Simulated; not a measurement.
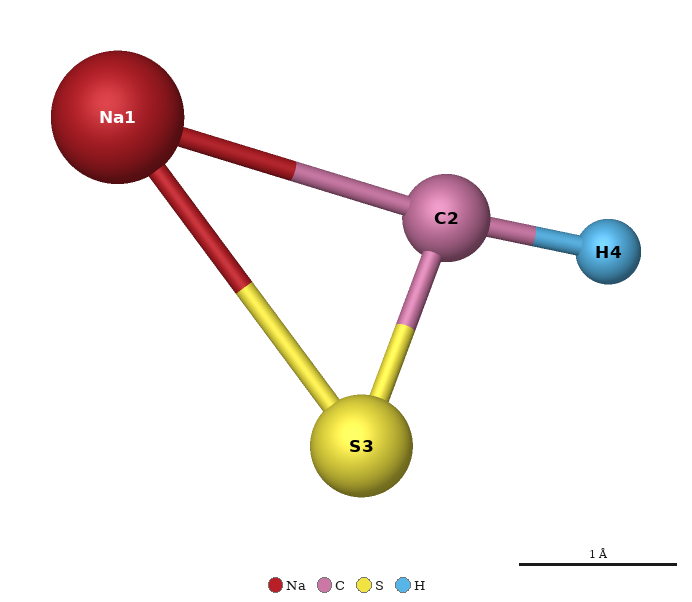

Simulated data, not a measurement (program: the program).

Numbered structure. Geometry: moved along internal coordinates away from the minimum.

Question: What is the geometry at C2?

Answer: C2 has 3 neighbours (Na1 at 2.27, S3 at 1.66, H4 at 1.10 Å); the arrangement is T-shaped.

Question: Which bond is the longest?

Answer: Na1–S3, 2.610 Å.

Timing: the run behind this (4 atoms in its input) took 3.4 s (wall time) on 2 threads (processor not recorded). The program was a development build.
